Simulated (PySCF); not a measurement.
**Run report: C6H9FSi, NMR shielding calculation**

The run: NMR shielding calculation of C6H9FSi, SMILES CC1=C[SiH2]C(CF)=C1. Method and program: GIAO PW91/pcSseg-1 NMR shielding, non-relativistic, IEF-PCM tetrahydrofuran (PySCF 2.14.0).

The geometry comes from this level: GFN2-xTB. Figures and captions count atoms from 1; the log counts them from 0 in places.

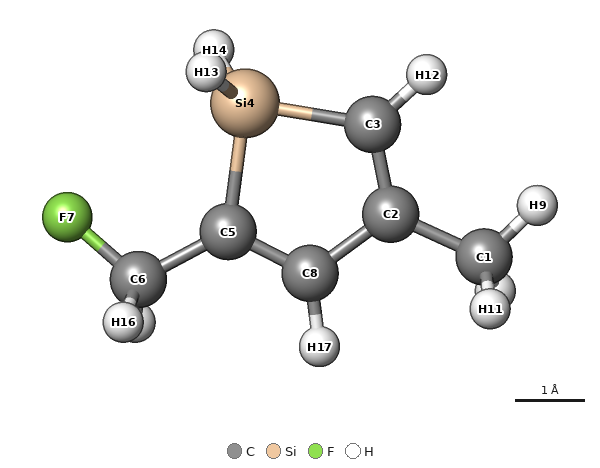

*The input geometry (ball-and-stick view, seen on its broad side; atoms are numbered from 1 in the order of the input).*

Input
```
{"job": {"xc": "PW91", "basis": "pcSseg-1", "solvent": "tetrahydrofuran", "grid": 3, "scf": {"level_shift": 0.2}, "kind": "nmr", "pop": false}, "charge": 0, "multiplicity": 1}
C     -2.586689    -0.573593    -0.322866
C     -1.242899     0.047956    -0.126504
C     -0.998114     1.358759     0.029274
Si     0.843982     1.660505     0.257345
C      1.113691    -0.211111     0.092938
C      2.423609    -0.911094     0.147301
F      3.429812    -0.044139     0.514097
C     -0.064482    -0.817624    -0.091033
H     -3.367203     0.182980    -0.340613
H     -2.795926    -1.276685     0.483788
H     -2.611975    -1.128983    -1.260628
H     -1.790905     2.087988     0.021143
H      1.473898     2.403863    -0.832607
H      1.212487     2.156991     1.581094
H      2.429850    -1.724185     0.884458
H      2.709472    -1.313407    -0.833878
H     -0.185604    -1.886190    -0.213222
```

The first line tells a small driver script what to run in PySCF; the rest is the geometry in Å.

Run on 1 CPU thread, shared host.

Command:
```bash
OMP_NUM_THREADS=1 python <driver script> task.json out
```

The program's output
```
final grid: 206424 points
cycle   1  E = -623.0829294388  dE =  7.821e-01  |g| = 6.380e-01  |ddm| = 3.831e+00
cycle   2  E = -623.0718736683  dE =  1.106e-02  |g| = 7.712e-01  |ddm| = 1.069e+00
cycle   3  E = -623.1612245266  dE = -8.935e-02  |g| = 1.527e-01  |ddm| = 3.808e-01
cycle   4  E = -623.1674151183  dE = -6.191e-03  |g| = 3.169e-02  |ddm| = 1.478e-01
cycle   5  E = -623.1675893099  dE = -1.742e-04  |g| = 9.311e-03  |ddm| = 4.424e-02
cycle   6  E = -623.1676115343  dE = -2.222e-05  |g| = 4.187e-03  |ddm| = 1.271e-02
cycle   7  E = -623.1676148592  dE = -3.325e-06  |g| = 1.694e-03  |ddm| = 3.624e-03
cycle   8  E = -623.1676155111  dE = -6.518e-07  |g| = 6.031e-04  |ddm| = 1.763e-03
cycle   9  E = -623.1676156073  dE = -9.621e-08  |g| = 1.360e-04  |ddm| = 7.453e-04
cycle  10  E = -623.1676156149  dE = -7.606e-09  |g| = 5.992e-05  |ddm| = 2.960e-04
cycle  11  E = -623.1676156166  dE = -1.736e-09  |g| = 2.145e-05  |ddm| = 1.164e-04
cycle  12  E = -623.1676156170  dE = -3.511e-10  |g| = 1.182e-05  |ddm| = 5.576e-05
level shift removed, Fock matrix diagonalised once more
converged SCF energy = -623.1676156170

GIAO shielding tensors (ppm)
atom      isotropic    diamagn.    paramagn.     s11        s22        s33       span
  0 C      155.930     245.822     -89.892    141.897    143.637    182.257     40.360
  1 C       13.651     262.053    -248.402   -100.430     13.602    127.780    228.210
  2 C       61.489     256.804    -195.315    -27.900     61.720    150.648    178.548
  3 Si     377.534     883.877    -506.343    303.627    388.760    440.216    136.589
  4 C       23.032     261.870    -238.838    -55.680      6.804    117.973    173.653
  5 C       88.613     241.830    -153.217     49.873     72.555    143.412     93.539
  6 F      405.514     471.030     -65.516    334.125    410.653    471.762    137.637
  7 C       36.556     253.749    -217.193    -62.047     42.631    129.084    191.130
  8 H       29.426      28.543       0.883     25.480     29.018     33.781      8.302
  9 H       29.307      28.497       0.810     25.928     27.545     34.450      8.522
 10 H       29.329      28.527       0.802     25.896     27.608     34.482      8.586
 11 H       26.037      32.657      -6.620     25.113     25.280     27.717      2.604
 12 H       26.824      29.645      -2.821     23.557     25.137     31.777      8.220
 13 H       26.843      29.680      -2.837     23.512     25.270     31.747      8.234
 14 H       25.544      28.078      -2.534     20.894     26.578     29.160      8.265
 15 H       25.522      27.810      -2.288     20.979     26.627     28.960      7.982
 16 H       24.871      35.080     -10.209     22.191     23.745     28.676      6.485
```

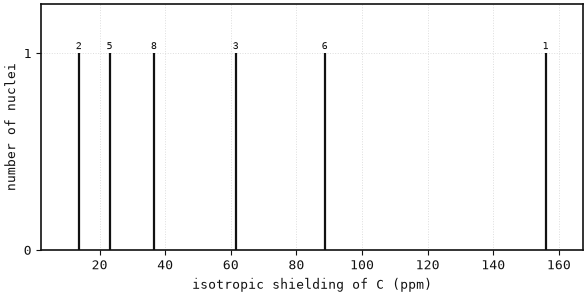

*Isotropic shieldings of the carbon nuclei in this fixed geometry, labelled by atom number; shielding grows to the right, so chemical shift grows to the left.*

The least shielded is C2 (13.7 ppm), the most shielded C1 (155.9 ppm).

Summary

```tsv
quantity	value
outcome	converged
total energy	−623.167616 hartree
HOMO	−5.42 eV
LUMO	−2.25 eV
dipole moment	2.60 D
isotropic shielding, C	13.7 to 155.9 ppm
isotropic shielding, Si	377.5 ppm
isotropic shielding, F	405.5 ppm
isotropic shielding, H	24.9 to 29.4 ppm
wall time	34 s
peak memory	1 GiB
```

Hardware used: one thread of Arm Neoverse V2. The machine was shared with other jobs.
